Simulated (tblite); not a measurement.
# Geometry relaxation, with input and output: C4H6BrNSi

C4H6BrNSi, SMILES [SiH3]c1cc[nH]c1Br, computed with GFN2-xTB geometry optimisation, gas phase (tblite 0.8.0).

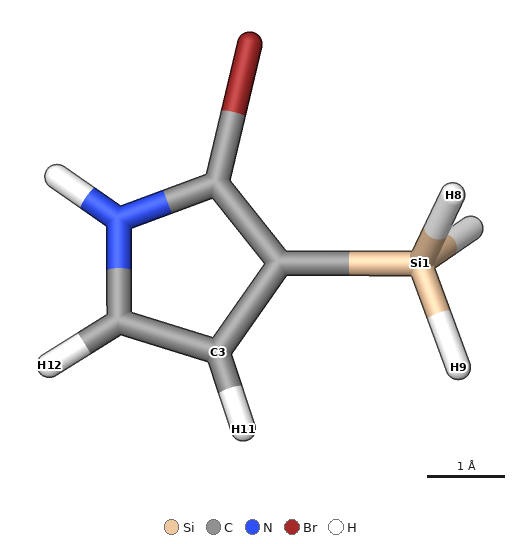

Fig. 1: The starting structure (stick view, seen at a tilt; atoms are numbered from 1 in the order of the input). Bond lengths as drawn: Br–C 1.91 Å, C–C 1.37 to 1.43 Å, C–H 1.08 to 1.09 Å, C–N 1.36 to 1.37 Å, C–Si 1.85 Å, H–N 1.01 Å and H–Si 1.49 to 1.50 Å.

### The input
```
{"job": {"xc": "GFN2-xTB", "basis": "xTB", "kind": "relax"}, "charge": 0, "multiplicity": 1}
Si    -2.139600    -0.051500    -0.081900
C     -0.294000    -0.019900    -0.023400
C      0.532100    -1.189600    -0.061500
C      1.833700    -0.759800     0.001800
N      1.835300     0.598700     0.111900
C      0.542600     1.059900     0.088000
Br     0.101400     2.910100     0.198100
H     -2.643700     0.714700    -1.251700
H     -2.642300    -1.447900    -0.193600
H     -2.739100     0.543500     1.152800
H      0.199400    -2.220200    -0.148900
H      2.758700    -1.326400     0.006600
H      2.651200     1.188800     0.183900
```

The first line tells a small driver script what to run in tblite; the rest is the geometry in Å.

Launch command:
```bash
OMP_NUM_THREADS=1 python <driver script> task.json out
```

### Output
```
step      E/eV     max force
  0    -553.71291    1.290
  1    -553.75953    0.563
  2    -553.78959    0.415
  3    -553.79783    0.278
  4    -553.80216    0.127
  5    -553.80373    0.109
  6    -553.80465    0.099
  7    -553.80564    0.079
  8    -553.80663    0.085
  9    -553.80746    0.079
 10    -553.80797    0.048
 11    -553.80823    0.039
 12    -553.80823    0.039
 13    -553.80832    0.027
 14    -553.80852    0.030
 15    -553.80860    0.030
 16    -553.80876    0.029
 17    -553.80887    0.031
 18    -553.80903    0.045
 19    -553.80925    0.052
 20    -553.80947    0.050
 21    -553.80965    0.038
 22    -553.80979    0.037
 23    -553.80993    0.039
 24    -553.81010    0.033
 25    -553.81025    0.034
 26    -553.81034    0.024
 27    -553.81039    0.024
 28    -553.81044    0.015
 29    -553.81047    0.013
 30    -553.81048    0.010
 31    -553.81049    0.011
 32    -553.81051    0.014
 33    -553.81053    0.011
 34    -553.81054    0.009
 35    -553.81055    0.005
 36    -553.81055    0.004
 37    -553.81055    0.004
```

### Trajectory as extended XYZ (Å, eV, eV/Å), 12 frames, from step=0 to step=37
```
13
Properties=species:S:1:pos:R:3:forces:R:3 step=0 energy=-553.71291
Si   -2.1396   -0.0515   -0.0819   -1.2840   0.1080   0.0570
C    -0.2940   -0.0199   -0.0234    0.0650  -0.6590   0.0440
C     0.5321   -1.1896   -0.0615    0.3110   0.4260  -0.0880
C     1.8337   -0.7598    0.0018   -0.0850  -0.2540   0.1330
N     1.8353    0.5987    0.1119   -0.1700   0.5590  -0.0480
C     0.5426    1.0599    0.0880    0.4670  -0.4530  -0.0020
Br    0.1014    2.9101    0.1981    0.2530  -0.5650  -0.0280
H    -2.6437    0.7147   -1.2517    0.1840  -0.1440   0.2500
H    -2.6423   -1.4479   -0.1936    0.2800   0.3550   0.0270
H    -2.7391    0.5435    1.1528    0.2800  -0.1540  -0.3630
H     0.1994   -2.2202   -0.1489    0.0790   0.5760   0.0430
H     2.7587   -1.3264    0.0066   -0.3400   0.2760  -0.0080
H     2.6512    1.1888    0.1839   -0.0400  -0.0710  -0.0170
13
Properties=species:S:1:pos:R:3:forces:R:3 step=3 energy=-553.79783
Si   -2.1853   -0.0467   -0.0800    0.2050   0.0010  -0.0350
C    -0.3063   -0.0407   -0.0203   -0.1440   0.0550   0.0210
C     0.5428   -1.1763   -0.0665   -0.1260  -0.0220  -0.0060
C     1.8345   -0.7536    0.0104    0.1010   0.0630   0.0290
N     1.8360    0.6071    0.1080   -0.1020  -0.0010  -0.0230
C     0.5458    1.0354    0.0871   -0.1620  -0.0820  -0.0030
Br    0.1171    2.8746    0.1964    0.1240  -0.2490  -0.0090
H    -2.6360    0.7105   -1.2427   -0.0190   0.0870  -0.0910
H    -2.6287   -1.4332   -0.1925    0.0340  -0.0710  -0.0070
H    -2.7270    0.5388    1.1396   -0.0190   0.0910   0.1280
H     0.2039   -2.1906   -0.1469    0.0280   0.0270  -0.0060
H     2.7466   -1.3143    0.0063    0.0630   0.0170   0.0040
H     2.6523    1.1894    0.1834    0.0160   0.0850  -0.0010
13
Properties=species:S:1:pos:R:3:forces:R:3 step=6 energy=-553.80465
Si   -2.1830   -0.0449   -0.0814   -0.0680   0.0250   0.0060
C    -0.3133   -0.0436   -0.0187    0.0280  -0.0410   0.0000
C     0.5408   -1.1743   -0.0667    0.0300  -0.0550   0.0160
C     1.8351   -0.7509    0.0126   -0.0020  -0.0220  -0.0110
N     1.8314    0.6094    0.1063   -0.0330  -0.0310  -0.0010
C     0.5378    1.0284    0.0871    0.0360  -0.0080   0.0050
Br    0.1274    2.8553    0.1958    0.0150   0.0430   0.0070
H    -2.6358    0.7162   -1.2474    0.0110   0.0350  -0.0100
H    -2.6236   -1.4359   -0.1929    0.0400  -0.0050  -0.0040
H    -2.7255    0.5444    1.1454    0.0290   0.0320   0.0030
H     0.2058   -2.1875   -0.1473    0.0050  -0.0560  -0.0090
H     2.7496   -1.3108    0.0067    0.0000   0.0420   0.0050
H     2.6487    1.1945    0.1828   -0.0900   0.0400  -0.0080
13
Properties=species:S:1:pos:R:3:forces:R:3 step=10 energy=-553.80797
Si   -2.1890   -0.0393   -0.0820    0.0360  -0.0080  -0.0040
C    -0.3158   -0.0539   -0.0175   -0.0300  -0.0140   0.0010
C     0.5420   -1.1841   -0.0639   -0.0080   0.0080  -0.0130
C     1.8349   -0.7542    0.0119   -0.0110   0.0060   0.0060
N     1.8247    0.6053    0.1055   -0.0300  -0.0060   0.0030
C     0.5326    1.0207    0.0877   -0.0400  -0.0110  -0.0030
Br    0.1370    2.8527    0.1969   -0.0200   0.0070   0.0020
H    -2.6331    0.7277   -1.2514    0.0160  -0.0050   0.0450
H    -2.6119   -1.4375   -0.1941   -0.0010   0.0400  -0.0010
H    -2.7183    0.5561    1.1498    0.0190   0.0080  -0.0370
H     0.2092   -2.1988   -0.1494    0.0220  -0.0130   0.0070
H     2.7554   -1.3014    0.0080    0.0250  -0.0220  -0.0010
H     2.6280    1.2072    0.1807    0.0230   0.0110  -0.0040
13
Properties=species:S:1:pos:R:3:forces:R:3 step=13 energy=-553.80832
Si   -2.1887   -0.0391   -0.0821    0.0270  -0.0040   0.0000
C    -0.3169   -0.0554   -0.0174    0.0030  -0.0060  -0.0010
C     0.5418   -1.1849   -0.0642    0.0050   0.0010  -0.0090
C     1.8348   -0.7546    0.0121   -0.0050   0.0090   0.0040
N     1.8235    0.6051    0.1057   -0.0210   0.0020   0.0030
C     0.5308    1.0196    0.0877   -0.0160   0.0050   0.0000
Br    0.1368    2.8531    0.1971   -0.0210  -0.0140   0.0010
H    -2.6321    0.7283   -1.2498    0.0090   0.0060   0.0240
H    -2.6110   -1.4359   -0.1942   -0.0120   0.0150  -0.0020
H    -2.7168    0.5573    1.1484    0.0110   0.0140  -0.0200
H     0.2104   -2.2002   -0.1493    0.0190  -0.0100   0.0060
H     2.7564   -1.3013    0.0081    0.0000  -0.0090  -0.0010
H     2.6267    1.2083    0.1803    0.0000  -0.0070  -0.0050
13
Properties=species:S:1:pos:R:3:forces:R:3 step=16 energy=-553.80876
Si   -2.1851   -0.0399   -0.0819   -0.0240   0.0020  -0.0010
C    -0.3162   -0.0573   -0.0178    0.0010  -0.0110  -0.0040
C     0.5430   -1.1857   -0.0657    0.0090  -0.0060   0.0090
C     1.8349   -0.7537    0.0126   -0.0070   0.0040  -0.0040
N     1.8214    0.6061    0.1065   -0.0020  -0.0250  -0.0020
C     0.5284    1.0196    0.0877    0.0170  -0.0140   0.0010
Br    0.1317    2.8512    0.1974   -0.0240   0.0020   0.0020
H    -2.6301    0.7301   -1.2452    0.0040   0.0200  -0.0100
H    -2.6138   -1.4332   -0.1948   -0.0130  -0.0100  -0.0020
H    -2.7142    0.5605    1.1445    0.0060   0.0190   0.0120
H     0.2144   -2.2020   -0.1481    0.0080  -0.0110  -0.0010
H     2.7554   -1.3021    0.0079    0.0110   0.0060   0.0010
H     2.6258    1.2068    0.1792    0.0140   0.0250   0.0000
13
Properties=species:S:1:pos:R:3:forces:R:3 step=20 energy=-553.80947
Si   -2.1858   -0.0402   -0.0818    0.0110   0.0160  -0.0040
C    -0.3154   -0.0644   -0.0197   -0.0070   0.0050   0.0130
C     0.5469   -1.1904   -0.0657   -0.0140  -0.0080   0.0020
C     1.8366   -0.7536    0.0124    0.0290  -0.0080   0.0050
N     1.8213    0.6056    0.1079   -0.0100   0.0270  -0.0090
C     0.5269    1.0150    0.0877   -0.0260   0.0040  -0.0040
Br    0.1128    2.8456    0.1985    0.0090  -0.0490  -0.0020
H    -2.6242    0.7409   -1.2402    0.0010   0.0060  -0.0240
H    -2.6244   -1.4309   -0.1967   -0.0080   0.0100   0.0040
H    -2.7066    0.5738    1.1414    0.0010  -0.0020   0.0220
H     0.2256   -2.2095   -0.1463   -0.0050   0.0030  -0.0060
H     2.7570   -1.3009    0.0081    0.0370  -0.0010   0.0020
H     2.6249    1.2094    0.1767   -0.0180  -0.0030   0.0020
13
Properties=species:S:1:pos:R:3:forces:R:3 step=23 energy=-553.80993
Si   -2.1864   -0.0380   -0.0823   -0.0030   0.0140   0.0020
C    -0.3158   -0.0689   -0.0192    0.0050  -0.0260   0.0060
C     0.5493   -1.1933   -0.0649    0.0240  -0.0020   0.0000
C     1.8394   -0.7541    0.0127   -0.0050   0.0080   0.0030
N     1.8201    0.6063    0.1071   -0.0070  -0.0250  -0.0090
C     0.5242    1.0118    0.0872    0.0060  -0.0230  -0.0030
Br    0.1032    2.8373    0.1990    0.0010   0.0110   0.0000
H    -2.6208    0.7478   -1.2412    0.0080  -0.0130   0.0010
H    -2.6313   -1.4282   -0.1972   -0.0010   0.0390   0.0060
H    -2.7022    0.5807    1.1430    0.0080  -0.0190  -0.0080
H     0.2308   -2.2134   -0.1462   -0.0050   0.0110  -0.0020
H     2.7626   -1.2995    0.0086   -0.0120   0.0260   0.0020
H     2.6224    1.2117    0.1758   -0.0200   0.0000   0.0020
13
Properties=species:S:1:pos:R:3:forces:R:3 step=26 energy=-553.81034
Si   -2.1858   -0.0339   -0.0826    0.0100   0.0010   0.0000
C    -0.3156   -0.0767   -0.0180    0.0030  -0.0010  -0.0070
C     0.5537   -1.1973   -0.0644   -0.0110  -0.0140   0.0020
C     1.8422   -0.7541    0.0133   -0.0120  -0.0060  -0.0080
N     1.8177    0.6055    0.1054    0.0010  -0.0010   0.0030
C     0.5211    1.0063    0.0863    0.0040   0.0050   0.0040
Br    0.0933    2.8296    0.1994    0.0010   0.0220  -0.0010
H    -2.6158    0.7532   -1.2417    0.0090  -0.0070  -0.0020
H    -2.6392   -1.4197   -0.1971   -0.0110   0.0080   0.0020
H    -2.6963    0.5855    1.1435    0.0010  -0.0070   0.0040
H     0.2359   -2.2167   -0.1463   -0.0010  -0.0240  -0.0010
H     2.7674   -1.2951    0.0094    0.0020   0.0090   0.0000
H     2.6169    1.2139    0.1749    0.0050   0.0160   0.0030
13
Properties=species:S:1:pos:R:3:forces:R:3 step=30 energy=-553.81048
Si   -2.1846   -0.0326   -0.0825   -0.0040  -0.0030   0.0020
C    -0.3151   -0.0790   -0.0184   -0.0010   0.0020  -0.0010
C     0.5540   -1.2000   -0.0641    0.0030   0.0050  -0.0040
C     1.8421   -0.7546    0.0127    0.0030   0.0030   0.0010
N     1.8171    0.6053    0.1052   -0.0020   0.0010   0.0020
C     0.5203    1.0052    0.0864   -0.0010   0.0010   0.0000
Br    0.0906    2.8294    0.1994    0.0050  -0.0020  -0.0020
H    -2.6127    0.7540   -1.2424    0.0070  -0.0010  -0.0030
H    -2.6435   -1.4160   -0.1967   -0.0100  -0.0030   0.0000
H    -2.6942    0.5860    1.1443    0.0010  -0.0020   0.0040
H     0.2375   -2.2206   -0.1464    0.0040   0.0060   0.0020
H     2.7691   -1.2925    0.0096   -0.0030  -0.0010  -0.0020
H     2.6151    1.2159    0.1751   -0.0030  -0.0050   0.0010
13
Properties=species:S:1:pos:R:3:forces:R:3 step=33 energy=-553.81053
Si   -2.1849   -0.0328   -0.0821   -0.0060  -0.0040  -0.0010
C    -0.3152   -0.0791   -0.0188   -0.0040  -0.0090   0.0010
C     0.5543   -1.2000   -0.0648    0.0040   0.0040   0.0010
C     1.8423   -0.7542    0.0124   -0.0050   0.0020   0.0010
N     1.8165    0.6056    0.1056    0.0010  -0.0090  -0.0010
C     0.5197    1.0053    0.0865    0.0020  -0.0100  -0.0010
Br    0.0913    2.8290    0.1988   -0.0010   0.0100  -0.0010
H    -2.6100    0.7539   -1.2435    0.0040  -0.0020   0.0040
H    -2.6474   -1.4155   -0.1965   -0.0040   0.0030   0.0010
H    -2.6933    0.5854    1.1457    0.0020  -0.0020  -0.0040
H     0.2388   -2.2211   -0.1460    0.0020   0.0110  -0.0010
H     2.7695   -1.2919    0.0093   -0.0040   0.0010  -0.0010
H     2.6142    1.2160    0.1755    0.0080   0.0060   0.0020
13
Properties=species:S:1:pos:R:3:forces:R:3 step=37 energy=-553.81055
Si   -2.1853   -0.0334   -0.0820    0.0020  -0.0010   0.0000
C    -0.3156   -0.0799   -0.0189    0.0020   0.0020   0.0020
C     0.5547   -1.2000   -0.0650    0.0000  -0.0010   0.0020
C     1.8424   -0.7540    0.0124    0.0020   0.0000   0.0010
N     1.8163    0.6057    0.1057    0.0010   0.0020  -0.0010
C     0.5193    1.0047    0.0865    0.0000   0.0030   0.0000
Br    0.0910    2.8292    0.1984    0.0000  -0.0020  -0.0010
H    -2.6078    0.7540   -1.2434    0.0000   0.0010   0.0000
H    -2.6505   -1.4149   -0.1963   -0.0030  -0.0020   0.0000
H    -2.6924    0.5853    1.1459    0.0000   0.0000  -0.0010
H     0.2399   -2.2210   -0.1460   -0.0020  -0.0010  -0.0020
H     2.7694   -1.2916    0.0090    0.0010  -0.0010  -0.0010
H     2.6141    1.2164    0.1759   -0.0020   0.0000   0.0010
```

### Results in brief

| quantity | value |
| --- | --- |
| outcome | converged |
| total energy | −553.8106 eV |
| hardware | 1 CPU thread, shared host |
| peak memory | 1 GiB |

The GFN2-xTB geometry optimisation behind this (13 atoms in its input) took 0.2 s of wall time on one thread of Intel Xeon 6975P-C. The machine was shared, so the time is rough.
